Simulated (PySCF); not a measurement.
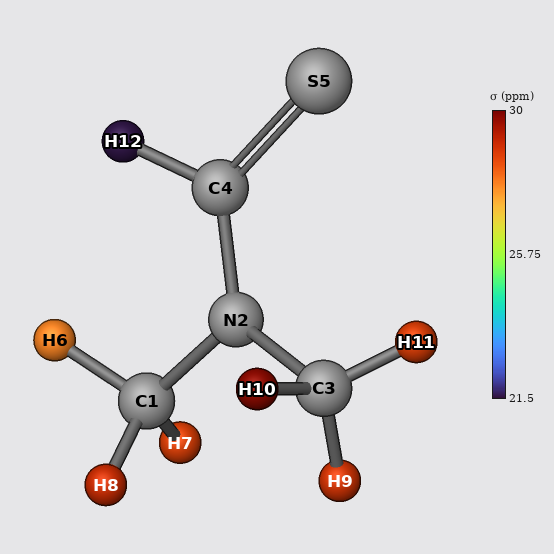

Atoms are coloured by their isotropic NMR shieldings (H only, the others grey). Geometry: a frame of a GFN2-xTB molecular-dynamics simulation, not a minimum. Method: GIAO PBE0/pcSseg-1 NMR shielding, non-relativistic, gas phase (PySCF 2.14.0).

Give the isotropic NMR shieldings of the H atoms atom by atom.

```tsv
atom	σ (ppm)
H6	27.79
H7	28.61
H8	28.97
H9	28.83
H10	29.76
H11	28.65
H12	21.57
```

Time and hardware: the PBE0/pcSseg-1 NMR shielding run behind this (12 atoms in its input) needed 24 s of wall time on one thread (processor not recorded).
